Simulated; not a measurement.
## SrCl2O4: geometry relaxation (part 2 of 3)

SrCl2O4 (14 atoms in the cell); DFT, PBE, plane-wave PAW, default files, scalar-relativistic, no spin polarisation; cutoff 420 eV, 6×6×5 k-mesh, Fermi–Dirac smearing of 0.05 eV. The structure derives from an entry of the Crystallography Open Database. It belongs to a series of runs on one base structure; here: ions relaxed at fixed cell.

Geometry of the input (Å; fractional positions):
```
2.9899  -6.3759  0.0000
2.9899  6.3759  0.0000
0.0000  0.0000  5.9787
Sr 0.5000  0.5000  0.0000
Sr 0.0000  0.0000  0.5000
Cl 0.1754  0.8246  0.0000
Cl 0.8246  0.1754  0.0000
Cl 0.3246  0.6754  0.5000
Cl 0.6754  0.3246  0.5000
O  0.9496  0.7390  0.8505
O  0.0504  0.2610  0.8505
O  0.7390  0.9496  0.1495
O  0.2610  0.0504  0.1495
O  0.5504  0.7610  0.6495
O  0.4496  0.2390  0.6495
O  0.7610  0.5504  0.3505
O  0.2390  0.4496  0.3505
```

The program's output, continued
```
SCF iter   1: F=—  HF=-15937.727199 eV  |F-HF|=—  |Δ(HF+E_count)|=         —  Δρ=1.96e-3  dr2=3.78e-3  ethr=3.72e-5  ⟨swp⟩=3.0  Hψ=5396  notcnv=0  defer=230
preconditioner: auto → Resta (q_TF=auto, 2.362 Å⁻¹)  ε∞=3.7  [insulator: Δε(μ)=2.293 eV  Ē_g=14.375 eV  σ=0.050 eV  W_gap=1.00  n_scr=54 (ndim 8)  ℏωp=23.6 eV  f_vac=0.049  D(μ)=0.00/eV (n_scr^D=0)  ε∞_Penn≈3.7]
SCF iter   2: F=—  HF=-15937.726394 eV  |F-HF|=—  |Δ(HF+E_count)|=   8.05e-4  Δρ=1.02e-3  dr2=8.19e-4  ethr=3.94e-6  ⟨swp⟩=2.0  Hψ=4602  notcnv=0  defer=230
SCF iter   3: F=—  HF=-15937.726258 eV  |F-HF|=—  |Δ(HF+E_count)|=   1.36e-4  Δρ=3.52e-4  dr2=2.30e-4  ethr=8.53e-7  ⟨swp⟩=2.4  Hψ=3389  notcnv=0  defer=230
SCF iter   4: F=—  HF=-15937.726210 eV  |F-HF|=—  |Δ(HF+E_count)|=   4.73e-5  Δρ=6.81e-5  dr2=7.86e-6  ethr=2.40e-7  ⟨swp⟩=2.0  Hψ=3275  notcnv=0  defer=230
SCF iter   5: F=—  HF=-15937.725999 eV  |F-HF|=—  |Δ(HF+E_count)|=   2.12e-4  Δρ=1.28e-5  dr2=2.97e-7  ethr=8.18e-9  ⟨swp⟩=2.9  Hψ=4132  notcnv=0  defer=230
SCF iter   6: F=-15937.725999 eV  HF=-15937.725999 eV  |F-HF|=1.13e-8  |Δ(HF+E_count)|=   2.91e-7  Δρ=2.88e-6  dr2=1.66e-8  ethr=1.04e-10  ⟨swp⟩=9.0  Hψ=16090  notcnv=0
SCF 6 converged in 6 iterations: F = -15937.725999 eV  dr2 = 1.66e-8
relax step   6: F+E_penalty+E_count = -15937.72599901 eV  Δ(F+E_penalty+E_count) = -9.213e-4 eV  max|allowed force component| = 1.048e-3 eV/Å  Δτ_max = 0.0044 Å  (6 SCF iters, accepted)
```

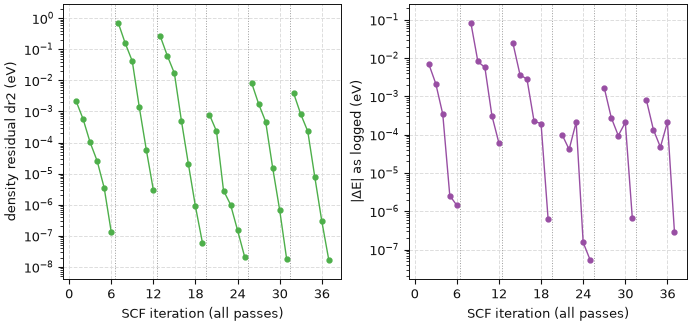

*Convergence of the self-consistent field: density residual dr2 and size of the energy change against the SCF iteration. The dotted lines part the SCF passes of the relaxation: geometry steps, rejected trials and re-solves on a re-selected basis.*

The 6 passes take 6 to 7 iterations each, 37 in all.

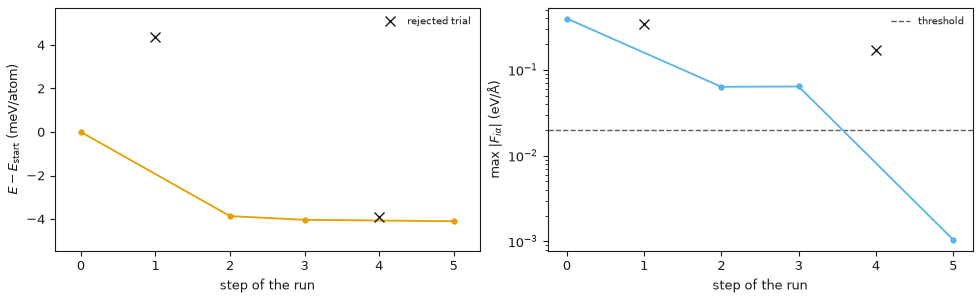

*Progress of the relaxation, step by step (the first geometry is step 0 here and step 1 in the log).*

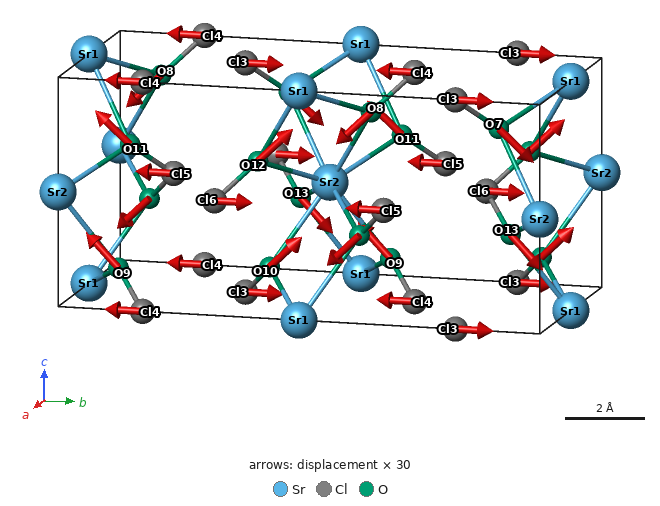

*The starting structure with the displacements as red arrows, magnified 30 times (ball-and-stick view of the cell 2 times as large as that of the calculation, set on its symmetry axes, seen slightly off an axis).*

The largest moves, 0.042 Å, are those of 8 atoms (O7, O8, O9, O10 and others). By element the largest moves are O 0.042 Å, Cl 0.034 Å. Sr stays in place. The cell doesn't change. Among the contacts that change: Sr1–O11 2.657 → 2.621 Å, Cl3–O10 1.570 → 1.587 Å, Sr1–O10 2.616 → 2.607 Å. The space group stays Ccce (No. 68). The energy falls by 4.1 meV per atom in 5 geometry steps. Largest force component: 0.4 eV/Å at the start, 0.001 eV/Å at the end. The line search rejected the trial steps at points 1, 4 (counted from 0) and went back. (Atoms are counted from 1 in the order of the input.)

```
NSCF: frozen V_eff on 39 k-points
the band table was solved once a step of the walk had ended and its energy, with any forces and stress, was formed, with the checks that follow a solve (12920 applications of the Hamiltonian). They found nothing against the state; the energy, forces and stress were not computed again (output.eigenvalues in the input reference)
SCF converged after 6 iterations
Free energy (F): -15937.725999 eV
Harris-Foulkes:  -15937.725999 eV  (|F-HF|=1.13e-8)
Internal energy: -15937.725999 eV  (E = F + TS)
E sigma→0 (E₀):  -15937.725999 eV
Fermi energy:    6.436420 eV
--- Per-component energies (eV) ---
  E_band       = -486.164751
  E_kinetic    = 2539.809543
  E_local      = -5790.443942  (includes V_loc(G=0)·N_el)
  E_nonlocal   = 905.512206
  E_hartree    = 1886.567937
  E_xc         = -1362.781191
  E_vxc        = -1561.839923  (∫ρ·V_xc dr)
  E_paw        = -9288.153466  (= ΣΔE_a)
  E_vpaw       = -352.361515  (= ΣTr[D̂ρ^β])
  E_aug_tail   = 0.019610  (compensation charges beyond the density's cutoff)
  E_ewald      = -4828.256697
  E_smearing   = -0.000000  (= −TS)
  E_closure    = 0.000000  (closes the sum)
  Σ components = -15937.725999   (vs F -15937.725999, Δ=0.00e0)
--- Forces (eV/Å), atoms counted from 1 ---
  atom   1  Sr     0.00000000     0.00000000     0.00000000
  atom   2  Sr     0.00000000     0.00000000    -0.00000000
  atom   3  Cl    -0.00000000    -0.00104848     0.00000000
  atom   4  Cl    -0.00000000     0.00104848    -0.00000000
  atom   5  Cl    -0.00000000     0.00104848    -0.00000000
  atom   6  Cl    -0.00000000    -0.00104848     0.00000000
  atom   7  O      0.00008170     0.00048952     0.00036381
  atom   8  O     -0.00008170    -0.00048952     0.00036381
  atom   9  O      0.00008170    -0.00048952    -0.00036381
  atom  10  O     -0.00008170     0.00048952    -0.00036381
  atom  11  O     -0.00008170    -0.00048952    -0.00036381
  atom  12  O      0.00008170     0.00048952    -0.00036381
  atom  13  O     -0.00008170     0.00048952     0.00036381
  atom  14  O      0.00008170    -0.00048952     0.00036381
  max |Σ_I F_I| component: 6.51e-18 eV/Å
--- Stress (GPa, compression-positive) ---
        1.894980       0.000000       0.000000
        0.000000       1.708582       0.000000
        0.000000       0.000000       1.690670
  P = ⅓ Tr σ = 1.7647 GPa (17.647 kbar)
--- PAW observables at the nuclei: V_zz in 10²¹ V/m², potentials from the cell's mean, atoms counted from 1 ---
  atom   1  Sr V_zz =    +3.688266   η = 0.1950   by run symmetry: allowed   C_q = +27.2005 MHz
            electrostatic potential = -5506.961606 V   contact ρ = 401062.550311 e/Å³
  atom   2  Sr V_zz =    +3.688266   η = 0.1950   by run symmetry: allowed   C_q = +27.2005 MHz
            electrostatic potential = -5506.961606 V   contact ρ = 401062.550311 e/Å³
  atom   3  Cl V_zz =   -54.712850   η = 0.4612   by run symmetry: allowed   C_q = +107.3178 MHz
            electrostatic potential = -1770.454631 V   contact ρ = 24103.163637 e/Å³
  atom   4  Cl V_zz =   -54.712850   η = 0.4612   by run symmetry: allowed   C_q = +107.3178 MHz
            electrostatic potential = -1770.454631 V   contact ρ = 24103.163637 e/Å³
  atom   5  Cl V_zz =   -54.712850   η = 0.4612   by run symmetry: allowed   C_q = +107.3178 MHz
            electrostatic potential = -1770.454631 V   contact ρ = 24103.163637 e/Å³
  atom   6  Cl V_zz =   -54.712850   η = 0.4612   by run symmetry: allowed   C_q = +107.3178 MHz
            electrostatic potential = -1770.454631 V   contact ρ = 24103.163637 e/Å³
  atom   7  O  V_zz =   +22.948004   η = 0.3608   by run symmetry: allowed   C_q = -14.1938 MHz
            electrostatic potential = -619.819085 V   contact ρ = 2160.114396 e/Å³
  atom   8  O  V_zz =   +22.948004   η = 0.3608   by run symmetry: allowed   C_q = -14.1938 MHz
            electrostatic potential = -619.819085 V   contact ρ = 2160.114396 e/Å³
  atom   9  O  V_zz =   +22.948004   η = 0.3608   by run symmetry: allowed   C_q = -14.1938 MHz
            electrostatic potential = -619.819085 V   contact ρ = 2160.114396 e/Å³
  atom  10  O  V_zz =   +22.948004   η = 0.3608   by run symmetry: allowed   C_q = -14.1938 MHz
            electrostatic potential = -619.819085 V   contact ρ = 2160.114396 e/Å³
  atom  11  O  V_zz =   +22.948004   η = 0.3608   by run symmetry: allowed   C_q = -14.1938 MHz
            electrostatic potential = -619.819085 V   contact ρ = 2160.114396 e/Å³
  atom  12  O  V_zz =   +22.948004   η = 0.3608   by run symmetry: allowed   C_q = -14.1938 MHz
            electrostatic potential = -619.819085 V   contact ρ = 2160.114396 e/Å³
  atom  13  O  V_zz =   +22.948004   η = 0.3608   by run symmetry: allowed   C_q = -14.1938 MHz
            electrostatic potential = -619.819085 V   contact ρ = 2160.114396 e/Å³
  atom  14  O  V_zz =   +22.948004   η = 0.3608   by run symmetry: allowed   C_q = -14.1938 MHz
            electrostatic potential = -619.819085 V   contact ρ = 2160.114396 e/Å³
--- Band table (eV; the first three rows and the last of 39) ---
  k-point 0: bands = ["-27.9905", "-27.9705", "-17.4509", "-17.3303", "-17.2421", "-17.1941", "-14.3458", "-14.3281", "-14.2052", "-14.1799", "-10.2134", "-10.0944", "-9.9994", "-9.9963", "-9.9910", "-9.9897", "-8.0907", "-8.0711", "-8.0092", "-7.4393", "-2.1973", "-2.1871", "-2.0365", "-2.0213", "-1.9925", "-1.6572", "-1.6384", "-1.1967", "-1.0305", "-0.9650", "-0.8273", "-0.6611", "1.5509", "1.7586", "2.0249", "2.2206", "2.5141", "2.6116", "2.7323", "2.7347", "2.8498", "2.8609", "2.9631", "3.0056", "4.6705", "4.8884", "4.9417", "5.2135", "7.9559", "8.2168", "8.3491", "8.7902", "8.9145", "9.1337", "9.2377", "10.0441", "10.5718", "11.7590", "12.3287", "12.7586", "12.8161", "13.2883"]
  k-point 1: bands = ["-27.9885", "-27.9723", "-17.4372", "-17.3164", "-17.2694", "-17.2061", "-14.3176", "-14.3096", "-14.1985", "-14.1975", "-10.2204", "-10.1016", "-10.0684", "-10.0624", "-9.9928", "-9.9702", "-8.0120", "-8.0115", "-7.9394", "-7.5023", "-2.2267", "-2.1484", "-2.1463", "-2.0084", "-2.0025", "-1.8708", "-1.6030", "-1.0599", "-0.9553", "-0.9245", "-0.7865", "-0.6843", "1.6408", "1.8055", "2.0580", "2.2219", "2.4994", "2.6283", "2.6400", "2.7202", "2.7865", "2.8551", "2.9195", "2.9747", "4.6506", "4.8466", "4.9661", "5.2214", "8.1145", "8.3209", "8.3562", "8.8131", "8.9764", "9.0523", "9.0909", "9.8812", "10.6950", "11.7372", "12.3316", "12.7752", "12.8240", "13.3580"]
  k-point 2: bands = ["-27.9834", "-27.9772", "-17.3959", "-17.3325", "-17.2809", "-17.2387", "-14.2871", "-14.2420", "-14.2387", "-14.1969", "-10.2083", "-10.1697", "-10.1655", "-10.1555", "-9.9658", "-9.9491", "-7.8784", "-7.8568", "-7.8468", "-7.6634", "-2.2383", "-2.2143", "-2.1420", "-2.1219", "-2.0609", "-1.9974", "-1.4508", "-1.2461", "-0.7492", "-0.7447", "-0.7274", "-0.7232", "1.7712", "1.8392", "2.2379", "2.2696", "2.4213", "2.4417", "2.6746", "2.6783", "2.7107", "2.8025", "2.8770", "2.9130", "4.6225", "4.6810", "5.1147", "5.2076", "8.4480", "8.4694", "8.5134", "8.7525", "8.8094", "8.8560", "9.1782", "9.5190", "11.0653", "11.5146", "12.4662", "12.7528", "12.8070", "13.0700"]
  k-point 38: bands = ["-27.9834", "-27.9772", "-17.3414", "-17.3378", "-17.2993", "-17.2730", "-14.3088", "-14.2694", "-14.2128", "-14.1749", "-10.1932", "-10.1592", "-10.1564", "-10.1425", "-9.9682", "-9.9504", "-7.9120", "-7.8185", "-7.8066", "-7.7691", "-2.2342", "-2.1862", "-2.1292", "-2.1226", "-1.9319", "-1.8564", "-1.5365", "-1.4596", "-0.7981", "-0.7615", "-0.7261", "-0.6935", "1.8660", "2.0131", "2.1301", "2.2411", "2.3659", "2.3865", "2.4362", "2.5403", "2.8468", "2.8515", "2.8749", "3.0025", "4.8985", "4.8993", "4.9444", "4.9569", "8.2533", "8.3462", "8.4365", "8.7252", "8.9115", "9.0350", "9.4192", "9.5620", "11.6666", "11.7040", "12.2903", "12.5667", "12.5850", "12.9726"]
--- Relaxed structure (6 steps of the walk, 4 accepted, 0 SCFs on fresh bases) ---
  F+E_penalty+E_count = -15937.72599901 eV   max|allowed force component| = 1.048e-3 eV/Å
  atoms:
    - { symbol: Sr, position: [0.5, 0.5, 7.253765350230013e-20] }
    - { symbol: Sr, position: [3.918933900721685e-20, -2.882889654892801e-20, 0.5] }
    - { symbol: Cl, position: [0.17273339140976268, 0.8272666085902372, 7.253765350230386e-20] }
    - { symbol: Cl, position: [0.8272666085902372, 0.17273339140976268, 7.253765350229899e-20] }
    - { symbol: Cl, position: [0.32726660859023726, 0.6727333914097627, 0.5] }
    - { symbol: Cl, position: [0.6727333914097627, 0.32726660859023726, 0.5] }
    - { symbol: O, position: [0.9465498849460225, 0.7406473479648756, 0.8456583871229963] }
    - { symbol: O, position: [0.053450115053977454, 0.2593526520351243, 0.8456583871229963] }
    - { symbol: O, position: [0.7406473479648756, 0.9465498849460225, 0.15434161287700368] }
    - { symbol: O, position: [0.2593526520351243, 0.053450115053977454, 0.15434161287700368] }
    - { symbol: O, position: [0.5534501150539775, 0.7593526520351244, 0.6543416128770037] }
    - { symbol: O, position: [0.44654988494602266, 0.24064734796487575, 0.6543416128770037] }
    - { symbol: O, position: [0.7593526520351244, 0.5534501150539775, 0.3456583871229963] }
    - { symbol: O, position: [0.24064734796487575, 0.44654988494602266, 0.3456583871229963] }
--- Löwdin populations: 14 sites ---
  site symbol       q [e]
     0     Sr      8.3072
     1     Sr      8.3072
     2     Cl      5.9639
     3     Cl      5.9639
     4     Cl      5.9639
     5     Cl      5.9639
     6      O      6.7630
     7      O      6.7630
     8      O      6.7630
     9      O      6.7630
    10      O      6.7630
    11      O      6.7630
    12      O      6.7630
    13      O      6.7630
  spilling = 0.014858 (of n_electrons = 96.000000)
```

File populations.tsv
```
# site	symbol	l	j	q
# orbitals = lowdin
# n_electrons = 96.000000
# spilling = 0.014858
0	Sr	0_4S	-	1.986840
0	Sr	0_5S	-	0.333268
0	Sr	1_4P	-	5.987086
1	Sr	0_4S	-	1.986840
1	Sr	0_5S	-	0.333268
1	Sr	1_4P	-	5.987086
2	Cl	0_3S	-	1.782658
2	Cl	1_3P	-	4.181212
3	Cl	0_3S	-	1.782658
3	Cl	1_3P	-	4.181212
4	Cl	0_3S	-	1.782658
4	Cl	1_3P	-	4.181212
5	Cl	0_3S	-	1.782658
5	Cl	1_3P	-	4.181212
6	O	0_2S	-	1.846547
6	O	1_2P	-	4.916421
7	O	0_2S	-	1.846547
7	O	1_2P	-	4.916421
8	O	0_2S	-	1.846547
8	O	1_2P	-	4.916421
9	O	0_2S	-	1.846547
9	O	1_2P	-	4.916421
10	O	0_2S	-	1.846547
10	O	1_2P	-	4.916421
11	O	0_2S	-	1.846547
11	O	1_2P	-	4.916421
12	O	0_2S	-	1.846547
12	O	1_2P	-	4.916421
13	O	0_2S	-	1.846547
13	O	1_2P	-	4.916421
```

File rho_z.tsv
```
# z_ang	rho[e/angstrom^3]
# format = dft-planar-average/11
# lattice	2.989950000	-6.375950000	0.000000000
# lattice	2.989950000	6.375950000	0.000000000
# lattice	0.000000000	0.000000000	5.978700000
# sites	14
# site	38	2.989950000	-0.000000000	0.000000000
# site	38	0.000000000	-0.000000000	2.989350000
# site	17	2.989950000	4.173271066	0.000000000
# site	17	2.989950000	-4.173271066	0.000000000
# site	17	2.989950000	2.202678934	2.989350000
# site	17	2.989950000	-2.202678934	2.989350000
# site	8	5.044635367	-1.312824281	5.055937799
# site	8	0.935264633	1.312824281	5.055937799
# site	8	5.044635367	1.312824281	0.922762201
# site	8	0.935264633	-1.312824281	0.922762201
# site	8	3.925214633	1.312824281	3.912112201
# site	8	2.054685367	-1.312824281	3.912112201
# site	8	3.925214633	-1.312824281	2.066587799
# site	8	2.054685367	1.312824281	2.066587799
0.000000	4.381411e-1
0.149468	4.481318e-1
0.298935	4.671653e-1
0.448402	4.812352e-1
0.597870	4.877732e-1
0.747337	4.846600e-1
```

Time and hardware: the run behind this (14 atoms in its input) took 2.8 min (wall time) on one thread of Arm Neoverse V2, with a peak memory of 0.75 GiB. Launch command: `dft run input.yaml --threads 1 --pin off --max-ram 3072MiB --backend cpu --events-out ev --progress --plain --runs-dir out`. The host was shared, and the program was a development build.
